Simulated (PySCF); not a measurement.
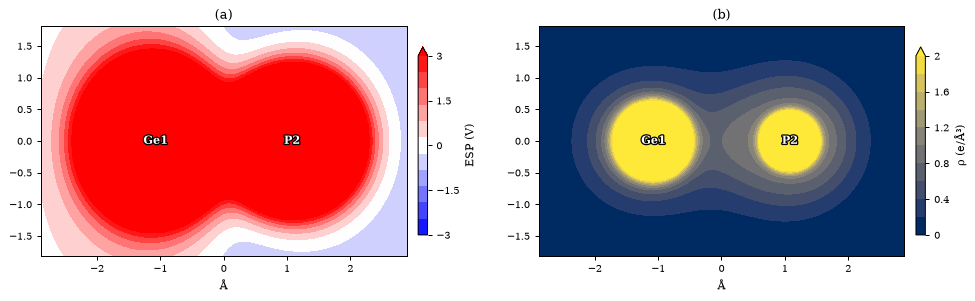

The picture shows: GeP (doublet). (a) electrostatic potential; (b) electron density on a plane that holds the molecular axis.

Computed with PySCF, PBE0/cc-pVDZ(-PP), non-relativistic Hamiltonian with scalar-relativistic core potentials where named, at a bond length of 2.156 Å.

> Describe what can be read from this map.

Atoms in the plane: Ge and P. Ge–P (2.16 Å): ρ at the midpoint is about 0.8 e/Å³. Outside the dense part of the molecule the potential is most negative (−0.5 V) near P2.
